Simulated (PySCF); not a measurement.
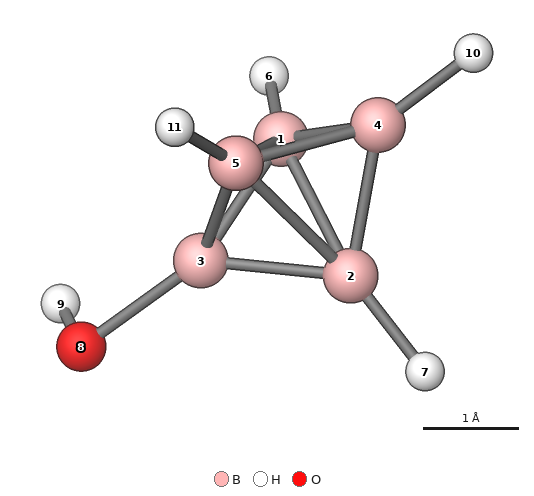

**Figure 1.** The input geometry (ball-and-stick view, seen at a tilt; atoms are numbered from 1 in the order of the input). Bond lengths as drawn: B–B 1.63 to 1.89 Å, B–H 1.28 to 1.31 Å, B–O 1.64 Å and H–O 0.96 Å.

**B₅H₅O (charge −2): single-point calculation**

- system: B₅H₅O, charge −2, multiplicity 3
- method: HF/ma-def2-SVP, UHF (PySCF 2.14.0)

The geometry is that of the parent species in another charge or spin state. The geometry comes from this level: GFN2-xTB.

**What the program printed**
```
WARN: HOMO 0.0227187963691926 >= LUMO -0.184975894342909

SCF not converged.
SCF energy = -200.790355006366 after 50 cycles  <S^2> = 2.0482103  2S+1 = 3.0319698
converged SCF energy = -200.79035504748  <S^2> = 2.0482103  2S+1 = 3.0319698
Final energy -200.79035504748015
```

This output came from the following input.

**Input file (run.py)**
```python
from pyscf import gto, scf

mol = gto.M(
    atom='''
B     -0.053780     0.457440     0.916980
B      0.484200    -1.079390    -0.013940
B      0.553400     0.435460    -0.605490
B     -0.934120    -0.907550     0.794000
B     -0.996420    -0.072400    -0.614490
H      0.122390     1.299640     1.886240
H      1.258000    -2.090750    -0.123660
O      1.552600     1.390800    -1.479830
H      1.705880     2.101830    -0.858550
H     -1.732190    -1.640550     1.534940
H     -1.959960     0.105470    -1.436190
''',
    verbose=3,
    spin=2,
    charge=-2,
    basis='ma-def2-svp',
    max_memory=1860,
)

calc0 = scf.UHF(mol)
calc0.conv_tol = 1e-10
calc0.kernel()
if not calc0.converged:
    calc0 = calc0.newton().run(calc0.mo_coeff, calc0.mo_occ)

energy = calc0.e_tot
print('Final energy', energy)
```

Launch command:
```bash
OMP_NUM_THREADS=1 python run.py
```

**Key numbers**

| quantity | value |
| --- | --- |
| outcome | converged |
| total energy | −200.790355 hartree |
| basis functions | 118 |
| ⟨S²⟩ | 2.048 |
| hardware | 1 thread of Arm Neoverse V1, 24 GiB of memory available, shared host |
| wall time | 21 s |
| peak memory | 0.3 GiB |

Also noted for this run: dipole of an ion depends on the origin.
